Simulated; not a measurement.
```sh
dft run in.yaml --threads 2 --pin off --events-out ev --progress --plain --max-ram 4352MiB
```

```yaml
crystal:
  periodic: [false, false, false]
  atoms:
    - {symbol: C, position_ang: [-0.558524, -2.102328, -0.474245]}
    - {symbol: N, position_ang: [-0.290429, -0.998208, -0.396995]}
    - {symbol: Al, position_ang: [0.167866, 0.894295, -0.272926]}
    - {symbol: S, position_ang: [0.552786, 1.246928, 1.789372]}
    - {symbol: H, position_ang: [-0.812313, -3.147881, -0.546819]}
    - {symbol: H, position_ang: [0.115423, 1.555889, -1.677345]}
    - {symbol: H, position_ang: [0.825190, 2.551306, 1.578957]}
basis:
  gaussian: {orbitals: def2-TZVPP}
total_charge: 1
hamiltonian: {xc: {name: B3LYP}, dispersion: d4}
```

Work out the structure from the coordinates.

Formula CH₃AlNS⁺. This geometry has Cs symmetry. All atoms lie on one plane. Coordination: 1 C linear; 1 N linear; 1 Al trigonal planar; 1 S bent.

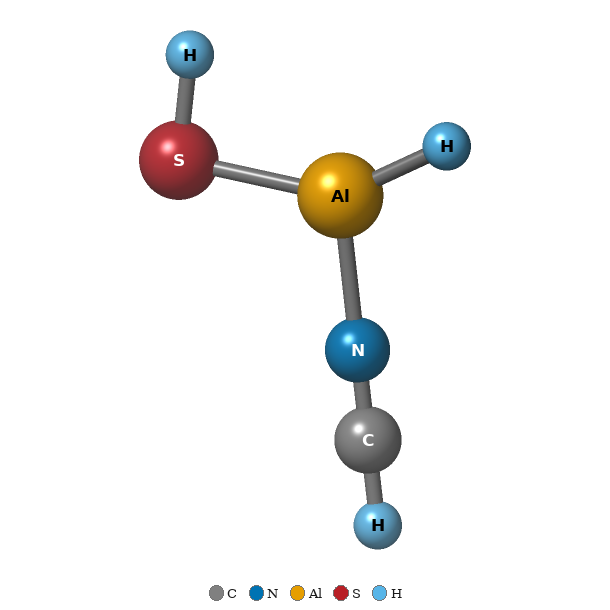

Timing: a run of the B3LYP-D4/def2-TZVPP calculation behind this (7 atoms in its input) took 2.4 s of wall time on 2 threads of Arm Neoverse V2. The host was shared, so the time is rough. The program was a development build.
